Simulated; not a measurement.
# O on Ir(111): the work function

The potential energy of an electron, averaged over planes parallel to the surface, for a clean slab of Ir(111) and one with O on its upper face (PBE). Zero is each slab's Fermi level.

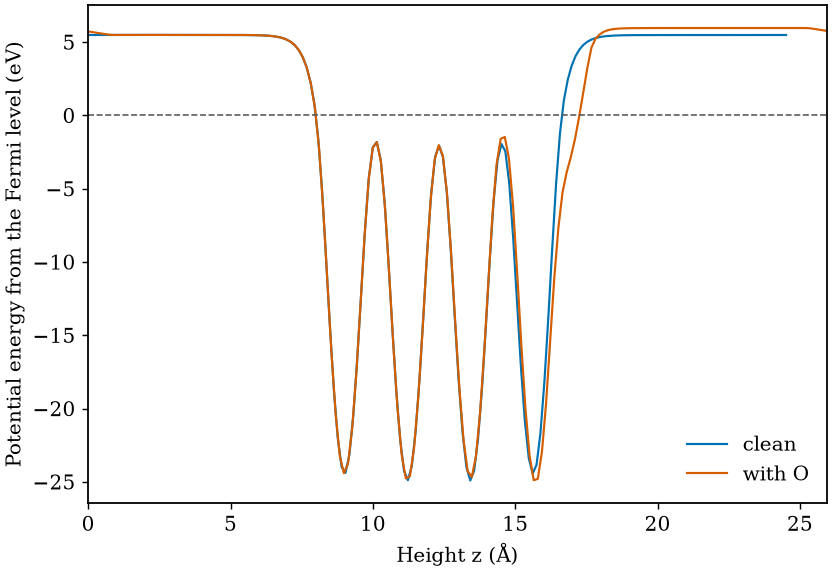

There is one O atom to 12.8 Å² of surface. O raises the work function of the covered face from 5.49 to 5.96 eV; the bare lower face of the same slab stays at 5.50 eV. A rise means that the layer carries a dipole with its negative end outwards, of 0.03 e Å for each adsorbate. The slopes at the cell's edges are the counter-step of the dipole correction.

Values given without a source come from calculations.

Run times and hardware (PBE, cutoff 420 eV), all on 4 threads of Arm Neoverse V1, shared host:

| run | formula | atoms | k-mesh | wall time |
| --- | --- | --- | --- | --- |
| relaxation of atoms | Ir | 4 | 12×12×1 | 10 s |
| relaxation of atoms and DOS | Ir8O | 18 | 6×6×1 | 4.6 min |
